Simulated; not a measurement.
# wB97M-V/STO-3G run of SiNH3F− (SMILES N[SiH-]F)

What is the vertical singlet–triplet gap of SiNH3F− at wB97M-V/STO-3G? 

The results are computed with an electronic-structure code.

2 further runs of the same task are left out: 2 that didn't finish.

## 1. The system as given

SiNH3F−: 6 atoms, total charge -1, spin state singlet. As SMILES, `N[SiH-]F`. The shape is that of a GFN2-xTB optimisation. This is one conformer, not always the lowest.

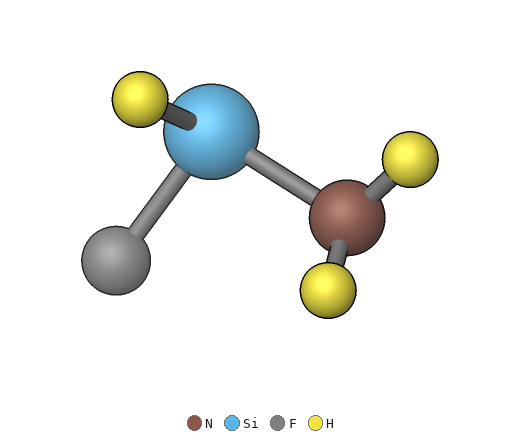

The structure, seen from a chosen angle (nitrogen brown, silicon blue, fluorine grey, hydrogen yellow).

## 2. The energy at wB97M-V/STO-3G

Input file run.yaml:

```yaml
crystal:
  periodic: [false, false, false]
  atoms:
    - {symbol: N, position_ang: [-0.706270, 0.064100, -0.656360]}
    - {symbol: Si, position_ang: [-0.018400, -0.572650, 0.864030]}
    - {symbol: F, position_ang: [1.343770, -1.362790, 0.175370]}
    - {symbol: H, position_ang: [-1.421390, 0.759670, -0.473570]}
    - {symbol: H, position_ang: [-0.032070, 0.487510, -1.296370]}
    - {symbol: H, position_ang: [0.834370, 0.624160, 1.386900]}
basis:
  gaussian:
    orbitals: STO-3G
total_charge: -1
hamiltonian:
  xc: {name: wB97M-V}
accuracy: high
```

On the command line:

```bash
$ dft run run.yaml --threads 1 --pin off --max-ram 2610MiB --events-out events.jsonl --progress --plain --runs-dir runs
```

Log:

```text
Warning: RAYON_NUM_THREADS=1 ignored (pool sized by the plan → 1); use --threads N
Functional definition: wB97M-V
  name "wB97M-V"
  parameter omega = 0.3/bohr
  parameter cx = 0.15
  parameter cx01 = 1.007
  parameter cx10 = 0.259
  parameter css00 = 0.443
  parameter css04 = -1.437
  parameter css10 = -4.535
  parameter css20 = -3.390
  parameter css43 = 4.278
  parameter cos00 = 1.000
  parameter cos10 = 1.358
  parameter cos20 = 2.924
  parameter cos21 = -8.812
  parameter cos60 = -1.390
  parameter cos61 = 9.142
  parameter b = 6.0
  parameter c = 0.01
  gx(w, u) = 1 - cx + cx01*u + cx10*w
  gss(w, u) = css00 + css04*u^4 + css10*w + css20*w^2 + css43*w^4*u^3
  gos(w, u) = cos00 + cos10*w + (cos20 + cos21*u)*w^2 + (cos60 + cos61*u)*w^6
  exchange = spin_sum(e_x_unif_sr(omega)*gx(b97_w, b97_u_x)) + cx*exact_x_sr(omega) + exact_x_lr(omega)
  correlation = spin_sum(e_c_pw_mod_same_spin*gss(b97_w, b97_u_same))
      + integral(e_c_pw_mod_opposite_spin*gos(b97_w_opposite, b97_u_opposite)) + vv10(b, c)
409 factors; integrals over basis functions are off by at most 1.1e-8 eV
161 factors; integrals over basis functions are off by at most 1.1e-9 eV
mean field evaluation 1: about -11977.8552 eV, gradient 1.0e1 eV
mean field evaluation 2: about -11978.3426 eV, gradient 3.1e0 eV
mean field evaluation 4: about -11978.3762 eV, gradient 1.3e-1 eV
mean field evaluation 8: about -11978.3567 eV, gradient 1.5e-3 eV
mean field evaluation 16: about -11978.3567 eV, gradient 1.0e-8 eV
mean field -11978.35666341 eV, -440.1964881585 hartree, gradient 1.7e-8 eV, S^2 0.000000; 0 other end points of the search recorded, 0 dependent functions left out
reference -11978.35666577 eV, -440.1964882452 hartree; 17, 17 occupied and 5, 5 virtual orbitals, 409 factors
Total energy: -11978.35666577 eV, -440.1964882452 hartree
```

It took 21 s on 1 thread of Arm Neoverse V1, shared host; peak memory 0.3 GiB.

## 3. The triplet

Input file input.yaml:

```yaml
crystal:
  periodic: [false, false, false]
  atoms:
    - {symbol: "N", position_ang: [-0.706270, 0.064100, -0.656360]}
    - {symbol: Si, position_ang: [-0.018400, -0.572650, 0.864030]}
    - {symbol: F, position_ang: [1.343770, -1.362790, 0.175370]}
    - {symbol: H, position_ang: [-1.421390, 0.759670, -0.473570]}
    - {symbol: H, position_ang: [-0.032070, 0.487510, -1.296370]}
    - {symbol: H, position_ang: [0.834370, 0.624160, 1.386900]}
basis:
  gaussian: {orbitals: STO-3G}
total_charge: -1
magnetization: {spin_polarized: true, initial_magnetization: 2}
hamiltonian: {xc: {name: wB97M-V}}
accuracy: high
```

On the command line:

```bash
$ dft run input.yaml --threads 1 --pin off --max-ram 2610MiB --events-out events.jsonl --progress --plain --runs-dir runs
```

Log (excerpt; [...] marks lines left out):

```text
Warning: RAYON_NUM_THREADS=1 ignored (pool sized by the plan → 1); use --threads N
[... 2 set-up lines as earlier in the session ...]
[...]
  gx(w, u) = 1 - cx + cx01*u + cx10*w
  gss(w, u) = css00 + css04*u^4 + css10*w + css20*w^2 + css43*w^4*u^3
  gos(w, u) = cos00 + cos10*w + (cos20 + cos21*u)*w^2 + (cos60 + cos61*u)*w^6
[...]
      + integral(e_c_pw_mod_opposite_spin*gos(b97_w_opposite, b97_u_opposite)) + vv10(b, c)
409 factors; integrals over basis functions are off by at most 1.1e-8 eV
161 factors; integrals over basis functions are off by at most 1.1e-9 eV
[...]
mean field -11971.12487561 eV, -439.9307248586 hartree, gradient 6.9e-8 eV, S^2 2.001181; 2 other end points of the search recorded, 0 dependent functions left out
reference -11971.12487797 eV, -439.9307249454 hartree; 18, 16 occupied and 4, 6 virtual orbitals, 409 factors
Total energy: -11971.12487797 eV, -439.9307249454 hartree
```

Wall time 41 s (1 thread of Arm Neoverse V1, shared host); peak memory 0.56 GiB.

## 4. Results

At wB97M-V/STO-3G:

| quantity | value |
| --- | --- |
| singlet: total energy | -440.19649 Eh |
| triplet: total energy | -439.93072 Eh |
| triplet: ⟨S²⟩ | 2.001 |
| vertical energy of the triplet above the singlet | 7.232 eV |

At this shape the triplet lies 7.23 eV (698 kJ/mol) above the singlet. For an anion a state so high probably lies above electron detachment. In a minimal basis such a difference can be off by several eV, whatever the method.
